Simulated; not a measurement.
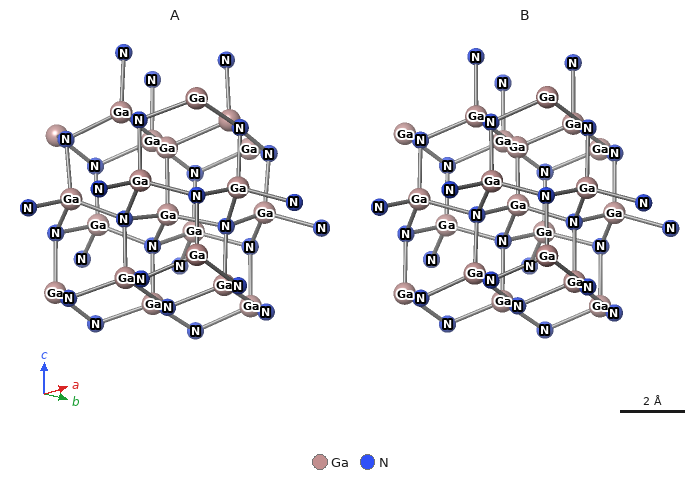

Two geometries of a defect cell of composition Ga49N47 (cell charge −2), drawn at one scale. One is the start of a relaxation, the other its converged end. A ball-and-stick model of the atoms within 5.0 Å of the atom that moves most (axes of the cell of the calculation (origin shifted)), seen from a free direction.

Method: DFT, PBEsol, PAW, plane waves. Set-up: plane-wave cutoff 420 eV; k-point mesh 1 × 1 × 1; mesh shifted by (0.25, 0.25, 0.25); no spin polarisation; atoms relaxed in a fixed cell; force threshold 0.03 eV/Å; at most 80 steps.

### Which geometry has the lower energy?

Structure A is the relaxed one. The largest move is that of a Ga atom, 0.31 Å along −c. By element the largest moves are Ga 0.31 Å, N 0.18 Å. The cell doesn't change. Among the contacts that change: Ga–Ga 1.897 → 2.189 Å, Ga–Ga 1.935 → 2.180 Å, Ga–Ga 1.967 → 2.176 Å, Ga–N 1.863 → 1.939 Å. Bond angles that change, for instance: N–Ga–N 108.1° → 118.5°, N–Ga–N 108.3° → 118.5°, N–Ga–N 108.0° → 117.2°. The energy falls by 5.160 eV per cell of the calculation in 5 geometry steps. Largest force component: 8.3 eV/Å at the start, 0.018 eV/Å at the end. Cost: 13 s on 1 × NVIDIA GB300 Max-Q with 8 threads of Arm Neoverse-V2, peak memory 2.1 GiB.

Limits of the set-up: the cell is charged, on a uniform background, and energies carry no finite-size correction.
